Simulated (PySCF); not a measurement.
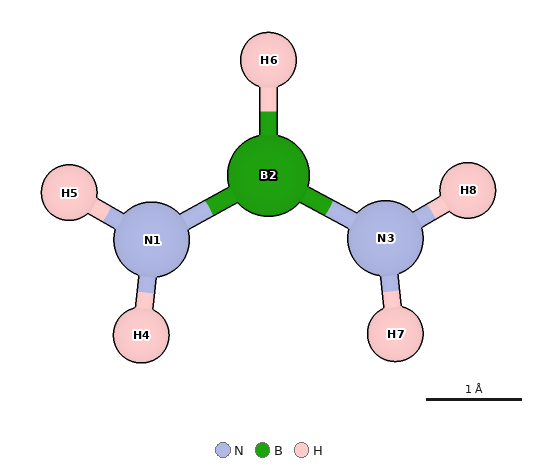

Figure 1. The structure as given in the input (ball-and-stick view, seen on its broad side; atoms are numbered from 1 in the order of the input).

## What a change does: excited-state calculation on BN2H5

System: BN2H5 (diaminoborane), SMILES NBN.
Method of run 1: TDDFT PBE0/def2-SVP, vertical, gas phase, core orbitals frozen in the response (PySCF 2.14.0).

The geometry comes from this level: PBE0-D3(BJ)/def2-SVP. Text and figures count atoms from 1; the logs count them from 0 in places.

The input, run 1:
```
{"job": {"kind": "uv", "xc": "PBE0", "basis": "def2-SVP"}, "charge": 0, "multiplicity": 1}
N      1.249738    -0.263328     0.031466
B      0.032101     0.435492     0.177733
N     -1.221468    -0.110755    -0.172574
H      1.331796    -1.204435    -0.328106
H      2.133299     0.148750     0.289309
H      0.064820     1.562523     0.626423
H     -1.354089    -1.039966    -0.547645
H     -2.079846     0.404887    -0.053956
```

The first line tells a small driver script what to run in PySCF; the rest is the geometry in Å.

Launched with:
```bash
OMP_NUM_THREADS=1 python <driver script> task.json out
```

Hardware: 1 CPU thread, shared host.

Output (run 1):
```
coarse grid: 6312 points
cycle   1  E = -137.1150852078  dE =  1.601e-01  |g| = 4.711e-01  |ddm| = 2.666e+00
cycle   2  E = -137.1016034315  dE =  1.348e-02  |g| = 5.458e-01  |ddm| = 7.959e-01
cycle   3  E = -137.1669845232  dE = -6.538e-02  |g| = 4.188e-02  |ddm| = 4.143e-01
cycle   4  E = -137.1674062005  dE = -4.217e-04  |g| = 1.200e-02  |ddm| = 4.741e-02
cycle   5  E = -137.1674442859  dE = -3.809e-05  |g| = 1.156e-03  |ddm| = 1.291e-02
cycle   6  E = -137.1674447010  dE = -4.151e-07  |g| = 2.069e-04  |ddm| = 1.537e-03
final grid: 60056 points
cycle   7  E = -137.1769054762  dE = -9.704e-06  |g| = 7.305e-03  |ddm| = 1.384e-02
cycle   8  E = -137.1768989498  dE =  6.526e-06  |g| = 9.276e-03  |ddm| = 1.147e-02
cycle   9  E = -137.1769172010  dE = -1.825e-05  |g| = 3.348e-04  |ddm| = 6.253e-03
cycle  10  E = -137.1769172340  dE = -3.306e-08  |g| = 7.212e-05  |ddm| = 4.375e-04
cycle  11  E = -137.1769172353  dE = -1.234e-09  |g| = 1.451e-05  |ddm| = 6.632e-05
cycle  12  E = -137.1769172353  dE = -2.763e-11  |g| = 9.985e-06  |ddm| = 1.678e-05
converged SCF energy = -137.1769172353

Static polarisability (au): isotropic 26.525, principal 17.044 28.488 34.044

Singlet excitations
state   eV       nm        f      main configurations
  1   7.0543    175.8   0.00000   H->L 0.98
  2   7.7697    159.6   0.02242   H->L+2 0.95
  3   8.2185    150.9   0.00004   H->L+3 0.97
  4   8.4127    147.4   0.25874   H->L+1 0.97
  5   9.1655    135.3   0.01122   H-1->L 0.59, H->L+4 0.30
  6   9.2275    134.4   0.01302   H->L+4 0.55, H-1->L 0.35, H-1->L+3 0.08
  7   9.7020    127.8   0.03413   H-2->L+1 0.96
  8   9.7919    126.6   0.01103   H-2->L 0.87, H-1->L+1 0.11
  9   9.8623    125.7   0.00001   H-1->L+2 0.97
 10  10.1371    122.3   0.14263   H-1->L+1 0.87, H-2->L 0.11

Triplet excitations (Tamm-Dancoff, eV): 6.4986 6.6473 7.2862 7.9621
```

The input of run 2 differs as follows (lines with − go, lines with + come):
```diff
-"basis": "def2-SVP"
+"basis": "6-31G*"
```

What does this change do to the results?

The total energy of run 2 is 53.7 kcal/mol lower, which measures the change of settings and not a stability. The HOMO goes from −6.59 to −6.42 eV. The LUMO goes from 2.02 to 2.77 eV. The dipole moment goes from 1.56 to 1.52 D. The lowest excitation goes from 7.05 to 7.62 eV. The strongest computed line goes from 8.41 to 8.45 eV (the strongest in each run, whichever transition that is). The number of SCF iterations is the same. The basis functions go from 67 to 52.

Output (run 2):
```
coarse grid: 6312 points
cycle   1  E = -137.2305699339  dE =  1.858e-01  |g| = 4.935e-01  |ddm| = 2.399e+00
cycle   2  E = -137.2189722616  dE =  1.160e-02  |g| = 5.571e-01  |ddm| = 7.859e-01
cycle   3  E = -137.2874057211  dE = -6.843e-02  |g| = 4.665e-02  |ddm| = 4.139e-01
cycle   4  E = -137.2879244812  dE = -5.188e-04  |g| = 1.133e-02  |ddm| = 4.509e-02
cycle   5  E = -137.2879589488  dE = -3.447e-05  |g| = 1.045e-03  |ddm| = 1.066e-02
cycle   6  E = -137.2879592895  dE = -3.406e-07  |g| = 1.820e-04  |ddm| = 1.377e-03
final grid: 60056 points
cycle   7  E = -137.2625085524  dE = -9.365e-06  |g| = 7.621e-03  |ddm| = 1.261e-02
cycle   8  E = -137.2625018599  dE =  6.692e-06  |g| = 9.616e-03  |ddm| = 1.201e-02
cycle   9  E = -137.2625215373  dE = -1.968e-05  |g| = 3.704e-04  |ddm| = 6.295e-03
cycle  10  E = -137.2625215774  dE = -4.009e-08  |g| = 8.395e-05  |ddm| = 4.095e-04
cycle  11  E = -137.2625215790  dE = -1.597e-09  |g| = 1.432e-05  |ddm| = 6.323e-05
cycle  12  E = -137.2625215790  dE = -2.575e-11  |g| = 1.030e-05  |ddm| = 1.668e-05
converged SCF energy = -137.2625215790

Static polarisability (au): isotropic 24.926, principal 13.980 27.540 33.259

Singlet excitations
state   eV       nm        f      main configurations
  1   7.6218    162.7   0.00001   H->L+1 0.96
  2   8.3195    149.0   0.01542   H->L+2 0.94
  3   8.4456    146.8   0.27980   H->L 0.96
  4   8.6705    143.0   0.00005   H->L+3 0.97
  5   9.6308    128.7   0.00767   H->L+4 0.64, H-1->L+1 0.15, H-1->L+3 0.13
  6   9.7279    127.5   0.00112   H-1->L+1 0.73, H-2->L 0.09
  7   9.8830    125.5   0.02936   H-2->L 0.82, H->L+4 0.11
  8  10.1522    122.1   0.04688   H-1->L 0.85, H-2->L+1 0.12
  9  10.3883    119.3   0.00000   H-1->L+2 0.98
 10  10.5328    117.7   0.08558   H-2->L+1 0.85, H-1->L 0.11

Triplet excitations (Tamm-Dancoff, eV): 6.5733 7.0866 7.6997 8.0949
```

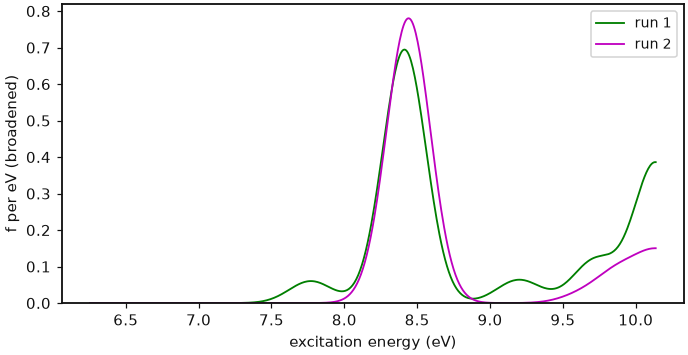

Figure 2. Absorption of the two runs from their computed states, each broadened by a Gaussian of 0.35 eV full width; the range ends where the shorter list of states ends.

The two runs side by side:

| quantity | run 1 | run 2 |
| --- | --- | --- |
| outcome | converged | converged |
| total energy (hartree) | −137.176917 | −137.262522 |
| HOMO (eV) | −6.59 | −6.42 |
| LUMO (eV) | 2.02 | 2.77 |
| dipole moment (D) | 1.56 | 1.52 |
| lowest excitation (eV) | 7.05 | 7.62 |
| SCF iterations | 12 | 12 |
| strongest computed line (eV) | 8.41 | 8.45 |
| basis functions | 67 | 52 |
| wall time (shared host) | 2.7 s | 2.1 s |

Hardware used for the timed runs behind this: one thread of Arm Neoverse V1. The machines were shared with other jobs.
